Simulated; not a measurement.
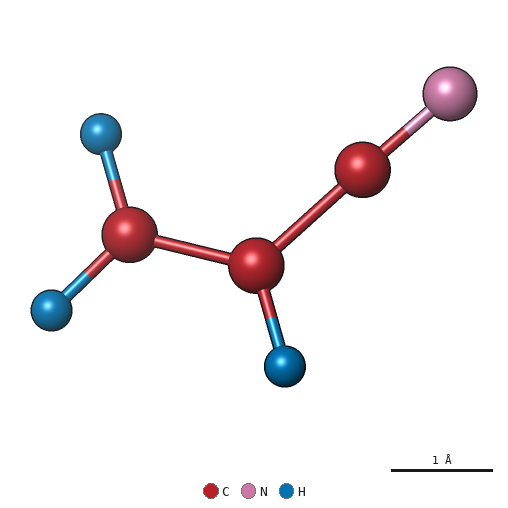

Simulated data, not a measurement (program: the program).

Ball-and-stick drawing of a structure.

**Give the formula.**

C3H3N, 7 atoms: 3 carbon, 3 hydrogen and 1 nitrogen.

**How many bonds of each kind are drawn?**

3 C–H, 2 C–C, 1 C–N. Sticks follow a distance rule.

**Which point group does it belong to?**

Cs.

**How many sets of symmetry-equivalent atoms are there?**

7: 1 C, 1 C, 1 C, 1 N, 1 H, 1 H, 1 H.

Timing: the PBE0-D4/def2-TZVP relaxation behind this (7 atoms in its input) took 10 s on 2 threads of AMD EPYC 7R13. The host was shared, and the program was a development build.
